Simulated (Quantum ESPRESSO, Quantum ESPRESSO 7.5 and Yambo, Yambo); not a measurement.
**A GW chain in Yambo: SnS2 (1T monolayer)**

How does a plane-wave GW calculation on SnS2 (1T monolayer) run from the first input to the gap?

Calculated with Quantum ESPRESSO 7.5 and Yambo 5.3.0; PBE and many-body steps on it, plane waves.

## Step 1: Set-up

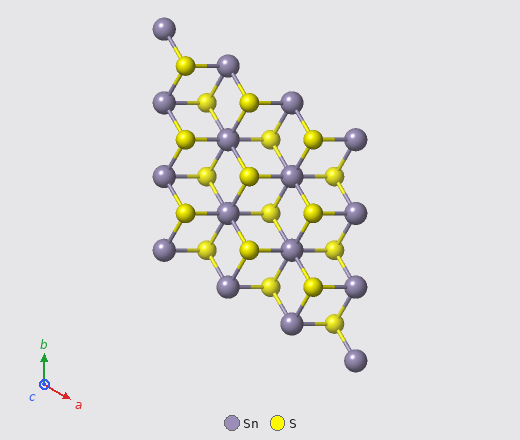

The cell as given, from above (tin purple, sulfur yellow). 3×3×1 cells are drawn. Some periodic images of atoms are drawn too.

The cell holds 3 atoms: 1 Sn and 2 S. Cell: a = 3.705 Å, b = 3.705 Å, c = 15.000 Å, α = 90.0°, β = 90.0°, γ = 120.0°. Vacuum lies along c.

The structure was relaxed with PBE. The runs that relaxed it are not among those shown.

## Step 2: Ground state

This step: Quantum ESPRESSO 7.5; DFT, PBE, plane waves, norm-conserving pseudopotentials.

The ground-state density comes first.

Input file pw.in:

```
&control
  calculation = 'scf'
  prefix = 'x'
  outdir = 'o'
  pseudo_dir = 'pseudo'
/
&system
  ibrav = 0
  nat = 3
  ntyp = 2
  ecutwfc = 84.0
  nbnd = 22
  force_symmorphic = .true.
/
&electrons
  conv_thr = 1e-10
  electron_maxstep = 80
  mixing_beta = 0.5
/
ATOMIC_SPECIES
  Sn 118.71 Sn.upf
  S 32.06 S.upf
CELL_PARAMETERS angstrom
  3.7049653997 0.0000000001 0.0000000000
  -1.8524826999 3.2085941562 0.0000000000
  0.0000000000 0.0000000000 15.0000000000
ATOMIC_POSITIONS crystal
  Sn 0.0000000000 0.0000000000 0.5000000000
  S 0.3333333333 0.6666666667 0.5986856622
  S 0.6666666667 0.3333333333 0.4013143378
K_POINTS automatic
  9 9 1 0 0 0
```

The run is started by

```sh
$ OMP_NUM_THREADS=1 mpirun -n 4 pw.x -nk 4 -in pw.in > pw.out
```

Output:

```text
Program PWSCF v.7.5 starts

     This program is part of the open-source Quantum ESPRESSO suite
     for quantum simulation of materials; please cite
         "P. Giannozzi et al., J. Phys.:Condens. Matter 21 395502 (2009);
         "P. Giannozzi et al., J. Phys.:Condens. Matter 29 465901 (2017);
         "P. Giannozzi et al., J. Chem. Phys. 152 154105 (2020);
     in publications or presentations arising from this work. More details at
     Message from routine setup:
     using ibrav=0 with symmetry is DISCOURAGED, use correct ibrav instead

     G-vector sticks info

     bravais-lattice index     =            0
     lattice parameter (alat)  =       7.0014  a.u.
     unit-cell volume          =    1203.3357 (a.u.)^3
     number of atoms/cell      =            3
     number of atomic types    =            2
     number of electrons       =        34.00
     number of Kohn-Sham states=           22
     kinetic-energy cutoff     =      84.0000  Ry
     charge density cutoff     =     336.0000  Ry
     scf convergence threshold =      1.0E-10
     mixing beta               =       0.5000
     number of iterations used =            8  plain     mixing
     Exchange-correlation= PBE
                           (   1   4   3   4   0   0   0)

     celldm(1)=   7.001370  celldm(2)=   0.000000  celldm(3)=   0.000000
     celldm(4)=   0.000000  celldm(5)=   0.000000  celldm(6)=   0.000000

     crystal axes: (cart. coord. in units of alat)
               a(1) = (   1.000000   0.000000   0.000000 )
               a(2) = (  -0.500000   0.866025   0.000000 )
               a(3) = (   0.000000   0.000000   4.048621 )

     reciprocal axes: (cart. coord. in units 2 pi/alat)
               b(1) = (  1.000000  0.577350 -0.000000 )
               b(2) = ( -0.000000  1.154701  0.000000 )
               b(3) = (  0.000000 -0.000000  0.246998 )
     Pseudo is Norm-conserving + core correction, Zval = 22.0
     Generated using ONCVPSP code by D. R. Hamann
     Using radial grid of 1628 points,  6 beta functions with:
     Pseudo is Norm-conserving + core correction, Zval =  6.0
     Generated using ONCVPSP code by D. R. Hamann
     Using radial grid of 1146 points,  6 beta functions with:
     Sn               22.00   118.71000     Sn( 1.00)
     S                 6.00    32.06000     S ( 1.00)

     12 Sym. Ops., with inversion, found

   Cartesian axes

     site n.     atom                  positions (alat units)
         1        Sn     tau(   1) = (   0.0000000   0.0000000   2.0243104  )
         2        S      tau(   2) = (  -0.0000000   0.5773503   2.4238512  )
         3        S      tau(   3) = (   0.5000000   0.2886751   1.6247696  )

     number of k points=    12
                       cart. coord. in units 2pi/alat
        k(    1) = (   0.0000000   0.0000000   0.0000000), wk =   0.0246914
        k(    2) = (  -0.0000000   0.1283001   0.0000000), wk =   0.1481481
        k(    3) = (  -0.0000000   0.2566001   0.0000000), wk =   0.1481481
        k(    4) = (  -0.0000000   0.3849002   0.0000000), wk =   0.1481481
        k(    5) = (  -0.0000000   0.5132002   0.0000000), wk =   0.1481481
        k(    6) = (   0.1111111   0.1924501   0.0000000), wk =   0.1481481
        k(    7) = (   0.1111111   0.3207501   0.0000000), wk =   0.2962963
        k(    8) = (   0.1111111   0.4490502   0.0000000), wk =   0.2962963
        k(    9) = (   0.1111111   0.5773503   0.0000000), wk =   0.1481481
        k(   10) = (   0.2222222   0.3849002   0.0000000), wk =   0.1481481
        k(   11) = (   0.2222222   0.5132002   0.0000000), wk =   0.2962963
        k(   12) = (   0.3333333   0.5773503   0.0000000), wk =   0.0493827

     Dense  grid:   125187 G-vectors     FFT dimensions: (  45,  45, 180)

     Initial potential from superposition of free atoms

     starting charge      33.9984, renormalised to      34.0000
     Starting wfcs are   21 randomized atomic wfcs +    1 random wfcs

     per-process dynamical memory:   102.7 Mb

     Self-consistent Calculation

     iteration #  1     ecut=    84.00 Ry     beta= 0.50

     Threshold (ethr) on eigenvalues was too large:
     Diagonalizing with lowered threshold

     total energy              =    -487.33430197 Ry
     estimated scf accuracy    <       0.13701813 Ry

     iteration #  2     ecut=    84.00 Ry     beta= 0.50

     total energy              =    -487.36248293 Ry
     estimated scf accuracy    <       0.03142778 Ry

     iteration #  3     ecut=    84.00 Ry     beta= 0.50

     total energy              =    -487.36932554 Ry
     estimated scf accuracy    <       0.00343141 Ry

     iteration #  4     ecut=    84.00 Ry     beta= 0.50

     total energy              =    -487.36970032 Ry
     estimated scf accuracy    <       0.00038699 Ry

     iteration #  5     ecut=    84.00 Ry     beta= 0.50

     total energy              =    -487.36971679 Ry
     estimated scf accuracy    <       0.00001544 Ry

     iteration #  6     ecut=    84.00 Ry     beta= 0.50

     total energy              =    -487.36972084 Ry
     estimated scf accuracy    <       0.00000105 Ry

     iteration #  7     ecut=    84.00 Ry     beta= 0.50

     total energy              =    -487.36972109 Ry
     estimated scf accuracy    <       0.00000009 Ry

     iteration #  8     ecut=    84.00 Ry     beta= 0.50

     total energy              =    -487.36972111 Ry
     estimated scf accuracy    <       0.00000003 Ry

     iteration #  9     ecut=    84.00 Ry     beta= 0.50

     total energy              =    -487.36972111 Ry
     estimated scf accuracy    <          6.4E-10 Ry

     iteration # 10     ecut=    84.00 Ry     beta= 0.50

     total energy              =    -487.36972111 Ry
     estimated scf accuracy    <          2.3E-10 Ry

     iteration # 11     ecut=    84.00 Ry     beta= 0.50

     End of self-consistent calculation

          k = 0.0000 0.0000 0.0000 ( 15641 PWs)   bands (ev):

  -130.2407 -86.0157 -86.0157 -86.0130 -22.2291 -22.2291 -22.1961 -22.1729
   -22.1729 -14.6974 -13.0124  -6.2774  -2.2021  -1.9342  -1.9342  -1.5747
    -1.5747   0.8249   2.3262   3.9262   3.9262   4.8757

          k =-0.0000 0.1283 0.0000 ( 15663 PWs)   bands (ev):

  -130.2408 -86.0158 -86.0157 -86.0129 -22.2354 -22.2229 -22.1915 -22.1771
   -22.1727 -14.5677 -12.9217  -6.3248  -2.8190  -2.2879  -2.1446  -2.0462
    -1.4791   1.2564   2.9110   3.8010   4.2076   5.1554

          k =-0.0000 0.2566 0.0000 ( 15634 PWs)   bands (ev):

  -130.2407 -86.0159 -86.0157 -86.0129 -22.2537 -22.2094 -22.1895 -22.1753
   -22.1690 -14.1930 -12.6901  -6.6175  -4.1052  -2.9058  -2.8521  -2.0186
    -1.5042   1.2009   3.3362   4.5912   4.7617   5.4450

          k =-0.0000 0.3849 0.0000 ( 15634 PWs)   bands (ev):

     [... further k-points ...]

     highest occupied, lowest unoccupied level (ev):    -1.4791    0.1481

!    total energy              =    -487.36972111 Ry
     estimated scf accuracy    <          9.3E-11 Ry

     The total energy is the sum of the following terms:
     one-electron contribution =   -1257.90749397 Ry
     hartree contribution      =     619.66934249 Ry
     xc contribution           =     -66.73088925 Ry
     ewald contribution        =     217.59931962 Ry

     convergence has been achieved in  11 iterations

     XML data file, charge density, pseudopotentials, collected wavefunctions

=------------------------------------------------------------------------------=
   JOB DONE.
=------------------------------------------------------------------------------=
```

Run time: 29 s. Hardware: 4 MPI ranks of Arm Neoverse V1, shared host; peak memory 0.66 GiB; 1.9 min of CPU time.

This step gave:

```
total energy               : -6631.0029 eV
gap                        : 1.627 eV
k of the valence top       : 0, 0.1111, 0
k of the conduction bottom : 0, 0.4444, 0
least direct gap           : 1.844 eV
```

The gap is indirect, with the least direct gap 0.22 eV higher.

## Step 3: Bands along the symmetry lines

The cheap functional maps the bands first; the places of the edges decide which points the dearer methods must see.

Input file pw.in:

```
&control
  calculation = 'bands'
  prefix = 'x'
  outdir = 'o'
  pseudo_dir = 'pseudo'
/
&system
  ibrav = 0
  nat = 3
  ntyp = 2
  ecutwfc = 84.0
  nbnd = 23
  force_symmorphic = .true.
/
&electrons
  conv_thr = 1e-9
  electron_maxstep = 80
  diago_full_acc = .true.
  diago_thr_init = 5e-6
/
ATOMIC_SPECIES
  Sn 118.71 Sn.upf
  S 32.06 S.upf
CELL_PARAMETERS angstrom
  3.7049653997 0.0000000001 0.0000000000
  -1.8524826999 3.2085941562 0.0000000000
  0.0000000000 0.0000000000 15.0000000000
ATOMIC_POSITIONS crystal
  Sn 0.0000000000 0.0000000000 0.5000000000
  S 0.3333333333 0.6666666667 0.5986856622
  S 0.6666666667 0.3333333333 0.4013143378
K_POINTS crystal
  25
  0.00000000 0.00000000 0.00000000 1
  0.06250000 0.00000000 0.00000000 1
  0.12500000 0.00000000 0.00000000 1
  0.18750000 0.00000000 0.00000000 1
  0.25000000 0.00000000 0.00000000 1
  0.31250000 0.00000000 0.00000000 1
  0.37500000 0.00000000 0.00000000 1
  0.43750000 0.00000000 0.00000000 1
  0.50000000 0.00000000 0.00000000 1
  0.47916667 0.04166667 0.00000000 1
  0.45833333 0.08333333 0.00000000 1
  0.43750000 0.12500000 0.00000000 1
  0.41666666 0.16666666 0.00000000 1
  0.39583333 0.20833333 0.00000000 1
  0.37500000 0.25000000 0.00000000 1
  0.35416666 0.29166666 0.00000000 1
  0.33333333 0.33333333 0.00000000 1
  0.29166666 0.29166666 0.00000000 1
  0.25000000 0.25000000 0.00000000 1
  0.20833333 0.20833333 0.00000000 1
  0.16666666 0.16666666 0.00000000 1
  0.12500000 0.12500000 0.00000000 1
  0.08333333 0.08333333 0.00000000 1
  0.04166667 0.04166667 0.00000000 1
  0.00000000 0.00000000 0.00000000 1
```

Output:

```text
[banner, memory and clock lines left out]
Program PWSCF v.7.5 starts

     Atomic positions and unit cell read from directory:
     o/x.save/

     Message from routine setup:
     using ibrav=0 with symmetry is DISCOURAGED, use correct ibrav instead

     G-vector sticks info

     bravais-lattice index     =            0
     lattice parameter (alat)  =       7.0014  a.u.
     unit-cell volume          =    1203.3357 (a.u.)^3
     number of atoms/cell      =            3
     number of atomic types    =            2
     number of electrons       =        34.00
     number of Kohn-Sham states=           23
     kinetic-energy cutoff     =      84.0000  Ry
     charge density cutoff     =     336.0000  Ry
     Exchange-correlation= PBE
                           (   1   4   3   4   0   0   0)

     celldm(1)=   7.001370  celldm(2)=   0.000000  celldm(3)=   0.000000
     celldm(4)=   0.000000  celldm(5)=   0.000000  celldm(6)=   0.000000

     crystal axes: (cart. coord. in units of alat)
               a(1) = (   1.000000   0.000000   0.000000 )
               a(2) = (  -0.500000   0.866025   0.000000 )
               a(3) = (   0.000000   0.000000   4.048621 )

     reciprocal axes: (cart. coord. in units 2 pi/alat)
               b(1) = (  1.000000  0.577350 -0.000000 )
               b(2) = ( -0.000000  1.154701  0.000000 )
               b(3) = (  0.000000 -0.000000  0.246998 )
     Pseudo is Norm-conserving + core correction, Zval = 22.0
     Generated using ONCVPSP code by D. R. Hamann
     Using radial grid of 1628 points,  6 beta functions with:
     Pseudo is Norm-conserving + core correction, Zval =  6.0
     Generated using ONCVPSP code by D. R. Hamann
     Using radial grid of 1146 points,  6 beta functions with:
     Sn               22.00   118.71000     Sn( 1.00)
     S                 6.00    32.06000     S ( 1.00)

     12 Sym. Ops., with inversion, found

   Cartesian axes

     site n.     atom                  positions (alat units)
         1        Sn     tau(   1) = (   0.0000000   0.0000000   2.0243104  )
         2        S      tau(   2) = (  -0.0000000   0.5773503   2.4238512  )
         3        S      tau(   3) = (   0.5000000   0.2886751   1.6247696  )

     number of k points=    25
                       cart. coord. in units 2pi/alat
        k(    1) = (   0.0000000   0.0000000   0.0000000), wk =   0.0800000
        k(    2) = (   0.0625000   0.0360844   0.0000000), wk =   0.0800000
        k(    3) = (   0.1250000   0.0721688   0.0000000), wk =   0.0800000
[...]
[... 13 further rows ...]
        k(   24) = (   0.0416667   0.0721688   0.0000000), wk =   0.0800000
        k(   25) = (   0.0000000   0.0000000   0.0000000), wk =   0.0800000

     Dense  grid:   125187 G-vectors     FFT dimensions: (  45,  45, 180)

     The potential is recalculated from file :
     o/x.save/charge-density

     Starting wfcs are   21 randomized atomic wfcs +    2 random wfcs

     Band Structure Calculation

     End of band structure calculation

          k = 0.0000 0.0000 0.0000 ( 15641 PWs)   bands (ev):

  -130.2408 -86.0158 -86.0158 -86.0130 -22.2292 -22.2292 -22.1962 -22.1730
   -22.1730 -14.6974 -13.0124  -6.2774  -2.2021  -1.9343  -1.9343  -1.5747
    -1.5747   0.8248   2.3261   3.9261   3.9261   4.8757   5.2000

          k = 0.0625 0.0361 0.0000 ( 15649 PWs)   bands (ev):

  -130.2408 -86.0158 -86.0158 -86.0130 -22.2312 -22.2272 -22.1947 -22.1743
[...]
-1.5212   1.0121   2.5643   3.8294   4.0212   4.9802   5.2291

          k = 0.1250 0.0722 0.0000 ( 15665 PWs)   bands (ev):

[...]
-1.4733   1.3086   2.9922   3.8455   4.2732   5.2071   5.3327

[...]
k = 0.0417 0.0722 0.0000 ( 15655 PWs)   bands (ev):

[...]
-1.5581   1.0627   2.6356   3.7999   4.0580   5.0115   5.2388

          k = 0.0000 0.0000 0.0000 ( 15641 PWs)   bands (ev):

  -130.2408 -86.0158 -86.0158 -86.0130 -22.2292 -22.2292 -22.1962 -22.1730
   -22.1730 -14.6974 -13.0124  -6.2774  -2.2021  -1.9343  -1.9343  -1.5747
    -1.5747   0.8248   2.3261   3.9261   3.9261   4.8757   5.2000

     XML data file, pseudopotentials, collected wavefunctions
```

Elapsed: 17 s, on 4 MPI ranks; peak memory 0.48 GiB.

Numbers from this step:

```yaml
gap: 1.564 eV
k_of_the_valence_top: 0.125, 0, 0
k_of_the_conduction_bottom: 0.5, 0, 0
least_direct_gap: 1.797 eV
```

The gap is 1.564 eV, −0.064 eV from the run before at this level.

The electronic bands at the labelled points (eV, zero at the top of the highest filled band):

```tsv
point	band 14	band 15	band 16	band 17	band 18	band 19	band 20	band 21
Γ	-0.46	-0.46	-0.10	-0.10	2.30	3.80	5.40	5.40
M	-2.16	-1.90	-0.43	-0.23	1.56	4.80	6.41	6.43
K	-3.41	-2.99	-0.56	-0.56	2.64	6.18	6.18	7.45
Γ	-0.46	-0.46	-0.10	-0.10	2.30	3.80	5.40	5.40
```

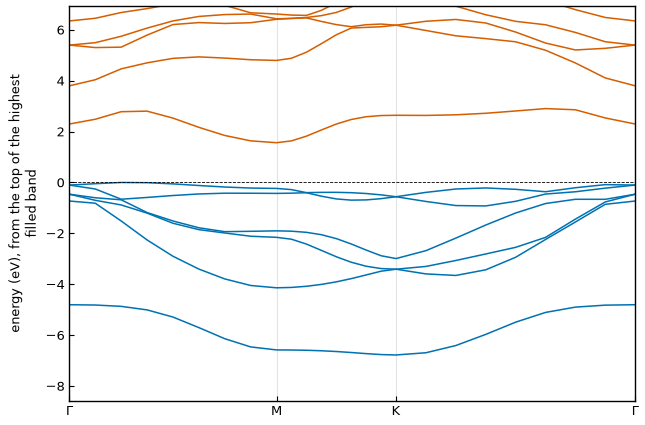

Electronic bands along the path; lines of filled and empty bands in two colours.

## Step 4: Empty states on the mesh, 6×6×1 mesh, 484 bands

The sums over transitions need many empty states on a uniform mesh; this step solves for them.

Input file pw.in:

```
&control
  calculation = 'nscf'
  prefix = 'x'
  outdir = 'o'
  pseudo_dir = 'pseudo'
/
&system
  ibrav = 0
  nat = 3
  ntyp = 2
  ecutwfc = 84.0
  nbnd = 484
  force_symmorphic = .true.
/
&electrons
  conv_thr = 1e-9
  electron_maxstep = 80
  diago_full_acc = .true.
  diago_thr_init = 5e-6
/
ATOMIC_SPECIES
  Sn 118.71 Sn.upf
  S 32.06 S.upf
CELL_PARAMETERS angstrom
  3.7049653997 0.0000000001 0.0000000000
  -1.8524826999 3.2085941562 0.0000000000
  0.0000000000 0.0000000000 15.0000000000
ATOMIC_POSITIONS crystal
  Sn 0.0000000000 0.0000000000 0.5000000000
  S 0.3333333333 0.6666666667 0.5986856622
  S 0.6666666667 0.3333333333 0.4013143378
K_POINTS automatic
  6 6 1 0 0 0
```

Output:

```text
[banner, memory and clock lines left out]
Program PWSCF v.7.5 starts

     Atomic positions and unit cell read from directory:
     o/x.save/

     Message from routine setup:
     using ibrav=0 with symmetry is DISCOURAGED, use correct ibrav instead

     G-vector sticks info

     bravais-lattice index     =            0
     lattice parameter (alat)  =       7.0014  a.u.
     unit-cell volume          =    1203.3357 (a.u.)^3
     number of atoms/cell      =            3
     number of atomic types    =            2
     number of electrons       =        34.00
     number of Kohn-Sham states=          484
     kinetic-energy cutoff     =      84.0000  Ry
     charge density cutoff     =     336.0000  Ry
     Exchange-correlation= PBE
                           (   1   4   3   4   0   0   0)

     celldm(1)=   7.001370  celldm(2)=   0.000000  celldm(3)=   0.000000
     celldm(4)=   0.000000  celldm(5)=   0.000000  celldm(6)=   0.000000

     crystal axes: (cart. coord. in units of alat)
               a(1) = (   1.000000   0.000000   0.000000 )
               a(2) = (  -0.500000   0.866025   0.000000 )
               a(3) = (   0.000000   0.000000   4.048621 )

     reciprocal axes: (cart. coord. in units 2 pi/alat)
               b(1) = (  1.000000  0.577350 -0.000000 )
               b(2) = ( -0.000000  1.154701  0.000000 )
               b(3) = (  0.000000 -0.000000  0.246998 )
     Pseudo is Norm-conserving + core correction, Zval = 22.0
     Generated using ONCVPSP code by D. R. Hamann
     Using radial grid of 1628 points,  6 beta functions with:
     Pseudo is Norm-conserving + core correction, Zval =  6.0
     Generated using ONCVPSP code by D. R. Hamann
     Using radial grid of 1146 points,  6 beta functions with:
     Sn               22.00   118.71000     Sn( 1.00)
     S                 6.00    32.06000     S ( 1.00)

     12 Sym. Ops., with inversion, found

   Cartesian axes

     site n.     atom                  positions (alat units)
         1        Sn     tau(   1) = (   0.0000000   0.0000000   2.0243104  )
         2        S      tau(   2) = (  -0.0000000   0.5773503   2.4238512  )
         3        S      tau(   3) = (   0.5000000   0.2886751   1.6247696  )

     number of k points=     7
                       cart. coord. in units 2pi/alat
        k(    1) = (   0.0000000   0.0000000   0.0000000), wk =   0.0555556
        k(    2) = (  -0.0000000   0.1924501   0.0000000), wk =   0.3333333
        k(    3) = (  -0.0000000   0.3849002   0.0000000), wk =   0.3333333
        k(    4) = (   0.0000000  -0.5773503   0.0000000), wk =   0.1666667
        k(    5) = (   0.1666667   0.2886751   0.0000000), wk =   0.3333333
        k(    6) = (   0.1666667   0.4811252   0.0000000), wk =   0.6666667
        k(    7) = (   0.3333333   0.5773503   0.0000000), wk =   0.1111111

     Dense  grid:   125187 G-vectors     FFT dimensions: (  45,  45, 180)

     The potential is recalculated from file :
     o/x.save/charge-density

     Starting wfcs are   21 randomized atomic wfcs +  463 random wfcs

     Band Structure Calculation

     End of band structure calculation

          k = 0.0000 0.0000 0.0000 ( 15641 PWs)   bands (ev):

  -130.2408 -86.0158 -86.0158 -86.0130 -22.2292 -22.2292 -22.1962 -22.1730
   -22.1730 -14.6974 -13.0124  -6.2774  -2.2021  -1.9343  -1.9343  -1.5747
    -1.5747   0.8248   2.3261   3.9261   3.9261   4.8757   5.2000   6.6533
[...]
[... 49 further rows ...]
[...]
109.0007 109.0007 109.1004 109.1004

          k =-0.0000 0.1925 0.0000 ( 15646 PWs)   bands (ev):

[...]
[... 49 further rows ...]
[...]
108.7750 108.9308 108.9478 109.1651

          k =-0.0000 0.3849 0.0000 ( 15634 PWs)   bands (ev):

[...]
26.9084  27.2308  27.4693  27.5181  27.7539  28.0785  28.4088  28.5305
     [... 49 further rows ...]
   106.9630 107.0357 107.1228 107.4045 107.8856 107.8968 108.1647 108.2829
   108.4402 108.5147 108.6621 108.7950

          k = 0.0000-0.5774 0.0000 ( 15632 PWs)   bands (ev):

     [... further k-points ...]

     highest occupied, lowest unoccupied level (ev):    -1.4729    0.0902

     XML data file, pseudopotentials, collected wavefunctions
```

Elapsed: 4.9 min, on 4 MPI ranks; peak memory 2.8 GiB; 19 min of CPU time.

This step gave:

| Item | Value |
| --- | --- |
| gap | 1.563 eV |
| k of the valence top | 0, 0.1667, 0 |
| k of the conduction bottom | 0, -0.5, 0 |
| least direct gap | 1.797 eV |
| k points computed | 7 |
| lowest point of the top converged band, above the valence top | 108.4429 eV |

On this mesh the gap is 1.563 eV.

[end of part 1 of 2]

[Paths, hosts, dates, memory and timing lines, banners, echoed tables and standing remarks are left out of the program output.]

[Logs are printed without paths, hosts, clocks, repeated set-up lines and the standing remarks that a program may print on its own settings, such as how far it seeks lower states.]

[Runs of the session that timed out or met a known fault of the program may be left out.]

[Hosts, paths, dates, database ids (printed as entryN), source tags and the programs' standing remarks are cut or masked in the printed files.]
